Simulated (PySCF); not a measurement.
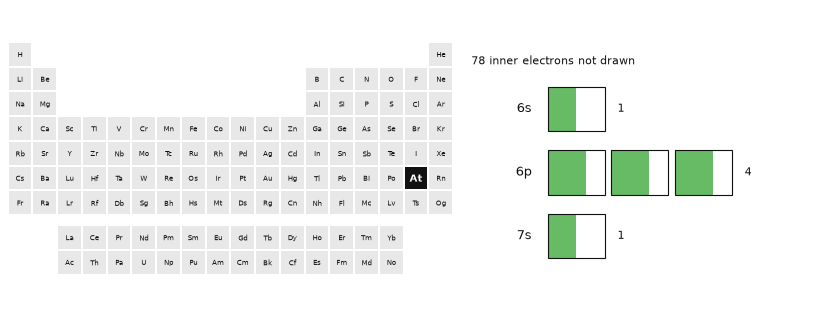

Figure 1. Left, the place of astatine in the periodic table; right, the outer shells of the nominal configuration: a box for each of the 2l + 1 orbitals, shaded by the share of the shell that is filled, with the electron count at the right.

**At⁺: atomic calculation**

System: At⁺, configuration 1s2 2s2 2p6 3s2 3p6 3d10 4s2 4p6 4d10 4f14 5s2 5p6 5d10 6s1 6p4 7s1, multiplicity 5.
Method: unrestricted CCSD(T), def2-QZVPPD with ECP60, scalar-relativistic core potential (PySCF).

## Input file
```python
from pyscf import gto, scf, dft, mp, cc
import basis_set_exchange as bse
txt = bse.get_basis("def2-QZVPPD", elements=["At"], fmt="nwchem", header=False)
cut = txt.index("\nECP")
mol = gto.M(atom="At 0 0 0", charge=1, spin=4, symmetry="D2h",
            basis=gto.basis.parse(txt[:cut]),
            ecp={"At": gto.basis.parse_ecp(txt[cut:])})
mf = scf.UHF(mol)
mf.irrep_nelec = {'Ag': (5, 3), 'B1g': (1, 1), 'B2g': (1, 1), 'B3g': (1, 1), 'B1u': (2, 1), 'B2u': (2, 2), 'B3u': (2, 1)}
mf.kernel()
mycc = cc.CCSD(mf, frozen=9).run()
mycc.ccsd_t()
```

The script is an equivalent of what the driver set up; the driver started from orbitals of its own, so the log can be shorter than this script's would be, and it computed the properties (radii, ⟨L²⟩, response) afterwards. It held the occupations shell by shell, which the script's counts by irreducible representation don't always enforce.

Hardware: 1 thread of Arm Neoverse V1, 23 GiB of memory available, shared host.

The run was one of a batch that the task file lists, launched with:
```bash
OMP_NUM_THREADS=1 python <driver script> TASK.json OUT
```

## The program's output (extracts)
```
CC2 = 0
CCSD nocc = (np.int64(5), np.int64(1)), nmo = (82, 82)
frozen orbitals [[0, 1, 2, 3, 4, 5, 6, 7, 8], [0, 1, 2, 3, 4, 5, 6, 7, 8]]
max_cycle = 100
direct = 0
conv_tol = 1e-08
conv_tol_normt = 1e-06
diis_space = 8
diis_start_cycle = 0
Init t2, MP2 energy = -0.0901993981623391
Init E_corr(UCCSD) = -0.0901993981708467
cycle = 1  E_corr(UCCSD) = -0.147897838702924  dE = -0.0576984405  norm(t1,t2) = 2.20472
cycle = 2  E_corr(UCCSD) = -0.381507573898564  dE = -0.233609735  norm(t1,t2) = 12.0619
cycle = 3  E_corr(UCCSD) = -0.542326666173276  dE = -0.160819092  norm(t1,t2) = 8.04829
cycle = 4  E_corr(UCCSD) = -0.208266265789372  dE = 0.3340604  norm(t1,t2) = 59.1638
cycle = 5  E_corr(UCCSD) = -0.129596326531769  dE = 0.0786699393  norm(t1,t2) = 26.154
cycle = 6  E_corr(UCCSD) = -0.200017343799475  dE = -0.0704210173  norm(t1,t2) = 10.2239
cycle = 7  E_corr(UCCSD) = -0.127005604837373  dE = 0.073011739  norm(t1,t2) = 29.8193
cycle = 8  E_corr(UCCSD) = -0.104358955878808  dE = 0.022646649  norm(t1,t2) = 7.85686
cycle = 9  E_corr(UCCSD) = -0.122640286859167  dE = -0.018281331  norm(t1,t2) = 0.264001
cycle = 10  E_corr(UCCSD) = -0.115854180095702  dE = 0.00678610676  norm(t1,t2) = 5.54175
cycle = 11  E_corr(UCCSD) = -0.111313713951741  dE = 0.00454046614  norm(t1,t2) = 1.17941
cycle = 12  E_corr(UCCSD) = -0.116623835285138  dE = -0.00531012133  norm(t1,t2) = 1.39109
cycle = 13  E_corr(UCCSD) = -0.116045148761489  dE = 0.000578686524  norm(t1,t2) = 0.124981
cycle = 14  E_corr(UCCSD) = -0.114818161301341  dE = 0.00122698746  norm(t1,t2) = 0.0187762
cycle = 15  E_corr(UCCSD) = -0.116926323672281  dE = -0.00210816237  norm(t1,t2) = 0.251473
cycle = 16  E_corr(UCCSD) = -0.116550886222401  dE = 0.00037543745  norm(t1,t2) = 0.0701054
cycle = 17  E_corr(UCCSD) = -0.116230943413026  dE = 0.000319942809  norm(t1,t2) = 0.0303469
cycle = 18  E_corr(UCCSD) = -0.116123051496469  dE = 0.000107891917  norm(t1,t2) = 0.00471418
cycle = 19  E_corr(UCCSD) = -0.11613286830451  dE = -9.81680804e-06  norm(t1,t2) = 0.000904033
cycle = 20  E_corr(UCCSD) = -0.116180394428552  dE = -4.7526124e-05  norm(t1,t2) = 0.000651291
cycle = 21  E_corr(UCCSD) = -0.116196102632083  dE = -1.57082035e-05  norm(t1,t2) = 0.000310424
cycle = 22  E_corr(UCCSD) = -0.116193152400677  dE = 2.95023141e-06  norm(t1,t2) = 0.000141095
cycle = 23  E_corr(UCCSD) = -0.116188881588102  dE = 4.27081257e-06  norm(t1,t2) = 8.07312e-05
cycle = 24  E_corr(UCCSD) = -0.116186165719968  dE = 2.71586813e-06  norm(t1,t2) = 6.66584e-05
cycle = 25  E_corr(UCCSD) = -0.116187384303653  dE = -1.21858369e-06  norm(t1,t2) = 6.96502e-05
cycle = 26  E_corr(UCCSD) = -0.116185892879466  dE = 1.49142419e-06  norm(t1,t2) = 8.97315e-05
cycle = 27  E_corr(UCCSD) = -0.116186066673331  dE = -1.73793865e-07  norm(t1,t2) = 9.53102e-05
cycle = 28  E_corr(UCCSD) = -0.116186002991818  dE = 6.36815136e-08  norm(t1,t2) = 7.41132e-05
cycle = 29  E_corr(UCCSD) = -0.116186295849523  dE = -2.92857705e-07  norm(t1,t2) = 7.0844e-05
cycle = 30  E_corr(UCCSD) = -0.116185800707316  dE = 4.95142207e-07  norm(t1,t2) = 5.73226e-05
cycle = 31  E_corr(UCCSD) = -0.116184883257953  dE = 9.17449363e-07  norm(t1,t2) = 4.7262e-05
cycle = 32  E_corr(UCCSD) = -0.116184529920872  dE = 3.53337081e-07  norm(t1,t2) = 3.55452e-05
cycle = 33  E_corr(UCCSD) = -0.116184534348104  dE = -4.42723157e-09  norm(t1,t2) = 1.8219e-05
cycle = 34  E_corr(UCCSD) = -0.116184851610682  dE = -3.17262578e-07  norm(t1,t2) = 1.3114e-05
cycle = 35  E_corr(UCCSD) = -0.116185056659773  dE = -2.05049091e-07  norm(t1,t2) = 1.0683e-05
cycle = 36  E_corr(UCCSD) = -0.116185062538034  dE = -5.87826141e-09  norm(t1,t2) = 6.72979e-06
cycle = 37  E_corr(UCCSD) = -0.116185309369938  dE = -2.46831904e-07  norm(t1,t2) = 7.67245e-06
cycle = 38  E_corr(UCCSD) = -0.116185401996541  dE = -9.26266032e-08  norm(t1,t2) = 5.85492e-06
cycle = 39  E_corr(UCCSD) = -0.116185373994555  dE = 2.80019867e-08  norm(t1,t2) = 6.1504e-06
cycle = 40  E_corr(UCCSD) = -0.116185504200084  dE = -1.30205529e-07  norm(t1,t2) = 4.99174e-06
cycle = 41  E_corr(UCCSD) = -0.116185588457933  dE = -8.42578489e-08  norm(t1,t2) = 2.91982e-06
cycle = 42  E_corr(UCCSD) = -0.116185573707757  dE = 1.4750176e-08  norm(t1,t2) = 1.96216e-06
cycle = 43  E_corr(UCCSD) = -0.116185575715472  dE = -2.00771545e-09  norm(t1,t2) = 2.09615e-06
cycle = 44  E_corr(UCCSD) = -0.116185563869591  dE = 1.18458811e-08  norm(t1,t2) = 2.41503e-06
cycle = 45  E_corr(UCCSD) = -0.116185556283559  dE = 7.58603205e-09  norm(t1,t2) = 1.66934e-06
cycle = 46  E_corr(UCCSD) = -0.116185603545975  dE = -4.72624154e-08  norm(t1,t2) = 1.80696e-06
cycle = 47  E_corr(UCCSD) = -0.116185583256688  dE = 2.02892863e-08  norm(t1,t2) = 1.79996e-06
cycle = 48  E_corr(UCCSD) = -0.116185596421285  dE = -1.31645967e-08  norm(t1,t2) = 2.91225e-06
cycle = 49  E_corr(UCCSD) = -0.116185632737981  dE = -3.63166965e-08  norm(t1,t2) = 9.75201e-07
cycle = 50  E_corr(UCCSD) = -0.116185615958002  dE = 1.67799793e-08  norm(t1,t2) = 1.10215e-06
cycle = 51  E_corr(UCCSD) = -0.116185633219423  dE = -1.72614212e-08  norm(t1,t2) = 1.12712e-06
cycle = 52  E_corr(UCCSD) = -0.116185653565977  dE = -2.03465538e-08  norm(t1,t2) = 8.67465e-07
cycle = 53  E_corr(UCCSD) = -0.116185660292389  dE = -6.72641172e-09  norm(t1,t2) = 8.43842e-07
UCCSD converged
E(UCCSD) = -260.358611678591  E_corr = -0.1161856602923889
UCCSD(T) correction = -0.0153205561147167
```

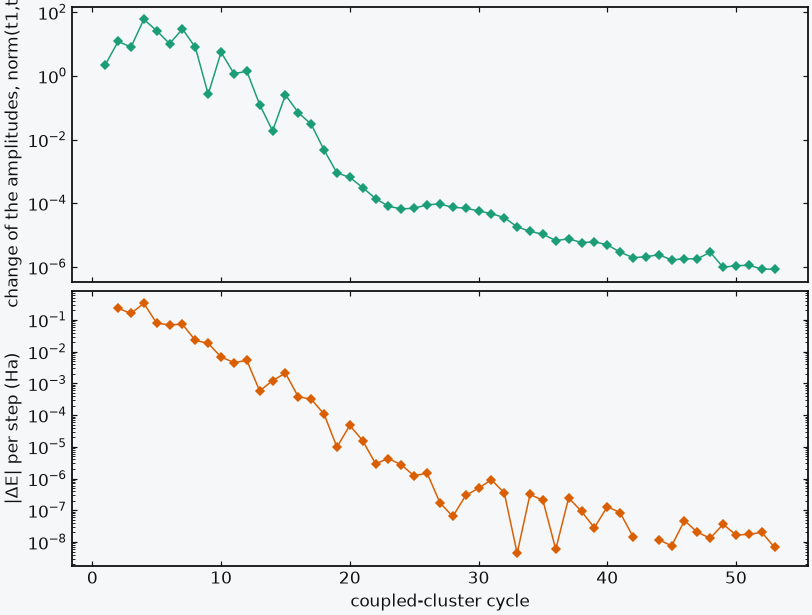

Figure 2. Convergence: change of the amplitudes, norm(t1,t2) and change of the energy from step to step (the smallest changes aren't drawn) against the coupled-cluster cycle. The residual falls unevenly and jumps up by a factor of two or more 5 times on the way down, most sharply at step 10 (by a factor of about 20). It goes from 2.2 to 8.4×10⁻⁷ in 53 steps.

## Results in brief

| quantity | value |
| --- | --- |
| outcome | converged |
| total energy (valence electrons, under a core potential) | −260.373932 hartree |
| CCSD correlation | −0.116186 hartree |
| (T) correction | −0.015321 hartree |
| CCSD energy | −260.358612 hartree |
| T1 diagnostic | 0.026 |
| wall time | 56 s |

## Remarks

This is not the ground configuration of the species. Limits: largest double amplitude above 0.15.
